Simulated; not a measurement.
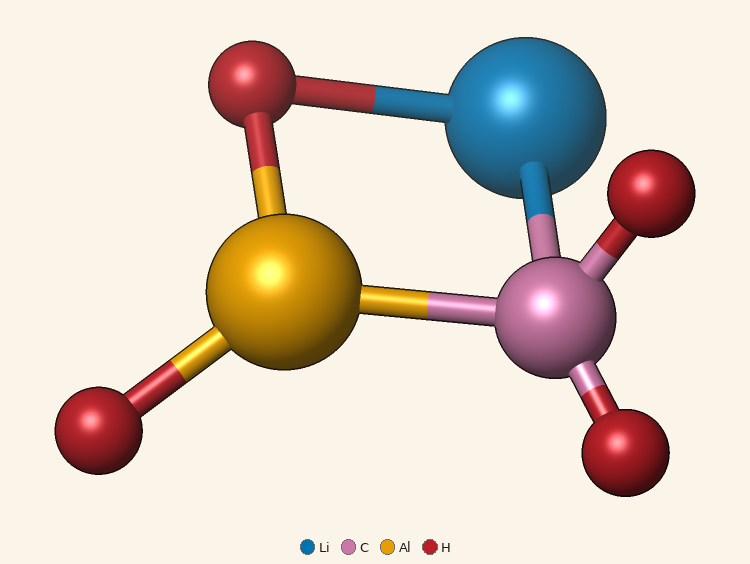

Computed geometry: PBE0-D4/def2-TZVP optimisation. No frequency run is at hand to confirm it as a minimum. Method: RKS PBE0-D4/def2-TZVPP.

Computed properties:

The species is CH4AlLi.
- HOMO energy (Kohn–Sham orbital): −5.34 eV
- LUMO energy (Kohn–Sham orbital): −0.96 eV
- HOMO–LUMO gap: 4.37 eV
- dispersion correction: −8.2 kJ/mol

Timing: the PBE0-D4/def2-TZVPP run behind this (7 atoms in its input) needed 1.7 s of wall time on 2 threads of Arm Neoverse V1. The host was shared with other jobs. The program was a development build.
